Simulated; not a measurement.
## Run report: InCl, frequency calculation

System: InCl.
Method: wB97X-V/def2-TZVP, RKS, core potentials def2-TZVP.

The geometry was optimised with wB97X-V/def2-TZVP. Figures and captions count atoms from 1; the log counts them from 0 in places.

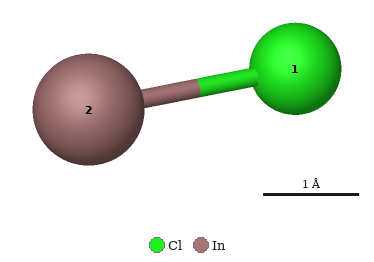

*The structure as given in the input (ball-and-stick view, seen at a tilt; atoms are numbered from 1 in the order of the input). Sticks mark near contacts.*

Bond lengths as drawn: Cl–In 2.41 Å.

Input file:
```yaml
crystal:
  periodic: [false, false, false]
  atoms:
    - symbol: Cl
      position_ang: [-0.000000, 0.000000, -0.010087]
    - symbol: In
      position_ang: [0.000000, -0.000000, 2.395747]
basis:
  gaussian: {orbitals: def2-TZVP}
phonons: {temperatures: {t_min: 298.15, t_max: 298.15, t_step: 1}}
hamiltonian: {xc: {name: wB97X-V}}
total_charge: 0
```

Machine: 1 thread of Arm Neoverse V2, 24 GiB of memory available, shared host.

Run as:
```bash
dft run job.yaml --threads 1 --pin off --max-ram 3480MiB --events-out events.jsonl --progress --plain --runs-dir runs
```

What the program printed:
```
Functional definition: wB97X-V
  name "wB97X-V"
  parameter omega = 0.3/bohr
  parameter cx = 0.167
  parameter cx1 = 0.603
  parameter cx2 = 1.194
  parameter css0 = 0.556
  parameter css1 = -0.257
  parameter cos0 = 1.219
  parameter cos1 = -1.850
  parameter b = 6.0
  parameter c = 0.01
  exchange = spin_sum(e_x_unif_sr(omega)*poly(b97_u_x, 1 - cx, cx1, cx2)) + cx*exact_x_sr(omega) + exact_x_lr(omega)
  correlation = spin_sum(e_c_pw_same_spin*poly(b97_u_same, css0, css1))
      + integral(e_c_pw_opposite_spin*poly(b97_u_opposite, cos0, cos1)) + vv10(b, c)
715 factors; their error is unknown
169 factors; integrals over basis functions are off by at most 1.4e-5 eV
mean field evaluation 1: about -17695.2550 eV, gradient 1.9e1 eV
mean field evaluation 2: about -17695.8701 eV, gradient 1.8e1 eV
mean field evaluation 4: about -17696.4720 eV, gradient 3.6e-1 eV
mean field evaluation 8: about -17696.5342 eV, gradient 1.6e-2 eV
mean field -17696.53420548 eV, -650.3356369095 hartree, gradient 7.3e-5 eV, S^2 0.000000; 0 other end points of the search recorded, 0 dependent functions left out
the calculation of the forces begins
reference -17696.53420375 eV, -650.3356368461 hartree; 19, 19 occupied and 68, 68 virtual orbitals, 715 factors
these checks for a lower state are left out or cut short: stability, starts, cluster_reference, orbital_swaps, neighbouring_geometries, increment
715 factors; their error is unknown
169 factors; integrals over basis functions are off by at most 1.4e-5 eV
mean field evaluation 16: about -17696.4730 eV, gradient 1.5e-1 eV
mean field -17696.53420548 eV, -650.3356369095 hartree, gradient 5.4e-7 eV, S^2 0.000000; 0 other end points of the search recorded, 0 dependent functions left out
the calculation of the forces begins
reference -17696.53420375 eV, -650.3356368461 hartree; 19, 19 occupied and 68, 68 virtual orbitals, 715 factors
these checks for a lower state are left out or cut short: stability, starts, cluster_reference, orbital_swaps, neighbouring_geometries, increment
715 factors; their error is unknown
169 factors; integrals over basis functions are off by at most 1.4e-5 eV
mean field -17696.53420548 eV, -650.3356369095 hartree, gradient 5.4e-7 eV, S^2 0.000000; 0 other end points of the search recorded, 0 dependent functions left out
the calculation of the forces begins
reference -17696.53420375 eV, -650.3356368461 hartree; 19, 19 occupied and 68, 68 virtual orbitals, 715 factors
these checks for a lower state are left out or cut short: stability, starts, cluster_reference, orbital_swaps, neighbouring_geometries, increment
715 factors; their error is unknown
169 factors; integrals over basis functions are off by at most 1.4e-5 eV
mean field evaluation 32: about -17696.5342 eV, gradient 1.3e-5 eV
mean field -17696.53420548 eV, -650.3356369095 hartree, gradient 5.4e-7 eV, S^2 0.000000; 0 other end points of the search recorded, 0 dependent functions left out
the calculation of the forces begins
reference -17696.53420375 eV, -650.3356368461 hartree; 19, 19 occupied and 68, 68 virtual orbitals, 715 factors
these checks for a lower state are left out or cut short: stability, starts, cluster_reference, orbital_swaps, neighbouring_geometries, increment
715 factors; their error is unknown
169 factors; integrals over basis functions are off by at most 1.4e-5 eV
mean field -17696.53420548 eV, -650.3356369095 hartree, gradient 5.4e-7 eV, S^2 0.000000; 0 other end points of the search recorded, 0 dependent functions left out
the calculation of the forces begins
reference -17696.53420375 eV, -650.3356368461 hartree; 19, 19 occupied and 68, 68 virtual orbitals, 715 factors
these checks for a lower state are left out or cut short: stability, starts, cluster_reference, orbital_swaps, neighbouring_geometries, increment
715 factors; their error is unknown
169 factors; integrals over basis functions are off by at most 1.4e-5 eV
mean field -17696.53417398 eV, -650.3356357521 hartree, gradient 2.0e-6 eV, S^2 0.000000; 0 other end points of the search recorded, 0 dependent functions left out
the calculation of the forces begins
reference -17696.53417226 eV, -650.3356356888 hartree; 19, 19 occupied and 68, 68 virtual orbitals, 715 factors
these checks for a lower state are left out or cut short: stability, starts, cluster_reference, orbital_swaps, neighbouring_geometries, increment
715 factors; their error is unknown
169 factors; integrals over basis functions are off by at most 1.4e-5 eV
mean field -17696.53417430 eV, -650.3356357637 hartree, gradient 2.0e-6 eV, S^2 0.000000; 0 other end points of the search recorded, 0 dependent functions left out
the calculation of the forces begins
reference -17696.53417257 eV, -650.3356357003 hartree; 19, 19 occupied and 68, 68 virtual orbitals, 715 factors
these checks for a lower state are left out or cut short: stability, starts, cluster_reference, orbital_swaps, neighbouring_geometries, increment
715 factors; their error is unknown
169 factors; integrals over basis functions are off by at most 1.4e-5 eV
mean field evaluation 64: about -17696.5342 eV, gradient 9.9e-7 eV
mean field -17696.53420548 eV, -650.3356369095 hartree, gradient 5.4e-7 eV, S^2 0.000000; 0 other end points of the search recorded, 0 dependent functions left out
the calculation of the forces begins
reference -17696.53420375 eV, -650.3356368461 hartree; 19, 19 occupied and 68, 68 virtual orbitals, 715 factors
these checks for a lower state are left out or cut short: stability, starts, cluster_reference, orbital_swaps, neighbouring_geometries, increment
715 factors; their error is unknown
169 factors; integrals over basis functions are off by at most 1.4e-5 eV
mean field -17696.53420548 eV, -650.3356369095 hartree, gradient 5.4e-7 eV, S^2 0.000000; 0 other end points of the search recorded, 0 dependent functions left out
the calculation of the forces begins
reference -17696.53420375 eV, -650.3356368461 hartree; 19, 19 occupied and 68, 68 virtual orbitals, 715 factors
these checks for a lower state are left out or cut short: stability, starts, cluster_reference, orbital_swaps, neighbouring_geometries, increment
715 factors; their error is unknown
169 factors; integrals over basis functions are off by at most 1.4e-5 eV
mean field -17696.53420548 eV, -650.3356369095 hartree, gradient 5.4e-7 eV, S^2 0.000000; 0 other end points of the search recorded, 0 dependent functions left out
the calculation of the forces begins
reference -17696.53420375 eV, -650.3356368461 hartree; 19, 19 occupied and 68, 68 virtual orbitals, 715 factors
these checks for a lower state are left out or cut short: stability, starts, cluster_reference, orbital_swaps, neighbouring_geometries, increment
715 factors; their error is unknown
169 factors; integrals over basis functions are off by at most 1.4e-5 eV
mean field -17696.53420548 eV, -650.3356369095 hartree, gradient 5.4e-7 eV, S^2 0.000000; 0 other end points of the search recorded, 0 dependent functions left out
the calculation of the forces begins
reference -17696.53420375 eV, -650.3356368461 hartree; 19, 19 occupied and 68, 68 virtual orbitals, 715 factors
these checks for a lower state are left out or cut short: stability, starts, cluster_reference, orbital_swaps, neighbouring_geometries, increment
715 factors; their error is unknown
169 factors; integrals over basis functions are off by at most 1.4e-5 eV
mean field -17696.53417430 eV, -650.3356357637 hartree, gradient 2.0e-6 eV, S^2 0.000000; 0 other end points of the search recorded, 0 dependent functions left out
the calculation of the forces begins
reference -17696.53417257 eV, -650.3356357003 hartree; 19, 19 occupied and 68, 68 virtual orbitals, 715 factors
these checks for a lower state are left out or cut short: stability, starts, cluster_reference, orbital_swaps, neighbouring_geometries, increment
715 factors; their error is unknown
169 factors; integrals over basis functions are off by at most 1.4e-5 eV
mean field evaluation 96: about -17696.4729 eV, gradient 2.6e-1 eV
mean field -17696.53417398 eV, -650.3356357521 hartree, gradient 2.0e-6 eV, S^2 0.000000; 0 other end points of the search recorded, 0 dependent functions left out
the calculation of the forces begins
reference -17696.53417226 eV, -650.3356356888 hartree; 19, 19 occupied and 68, 68 virtual orbitals, 715 factors
Total energy: -17696.53420375 eV, -650.3356368461 hartree
Atom 0 at     0.000000     0.000000    -0.010087 Å, force    -0.000000    -0.000000    -0.000020 eV/Å
Atom 1 at     0.000000     0.000000     2.395747 Å, force     0.000000    -0.000000     0.000020 eV/Å
Dipole moment:     0.000000     0.000000     0.724949 e Å
Vibrations: 317.29 cm⁻¹, zero-point energy 0.019669 eV
```

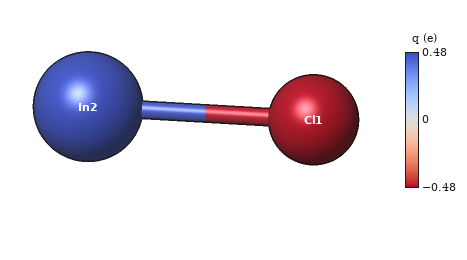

*Mulliken charges, as the colour of each atom (ball-and-stick view, seen at a tilt; atoms are numbered from 1 in the order of the input).*

By element: Cl −0.46 and In +0.46 e.

Key numbers:

```json
{"quantity": "outcome", "value": "converged"}
{"quantity": "total energy", "value": "−650.335637 hartree"}
{"quantity": "basis functions", "value": "87"}
{"quantity": "largest force", "value": "0.000 eV/Å"}
{"quantity": "zero-point energy", "value": "0.000723 hartree"}
{"quantity": "dipole moment", "value": "3.48 D"}
{"quantity": "wavenumbers, lowest and highest", "value": "317 cm⁻¹"}
{"quantity": "wall time", "value": "38 s"}
{"quantity": "peak memory", "value": "0.19 GiB"}
```
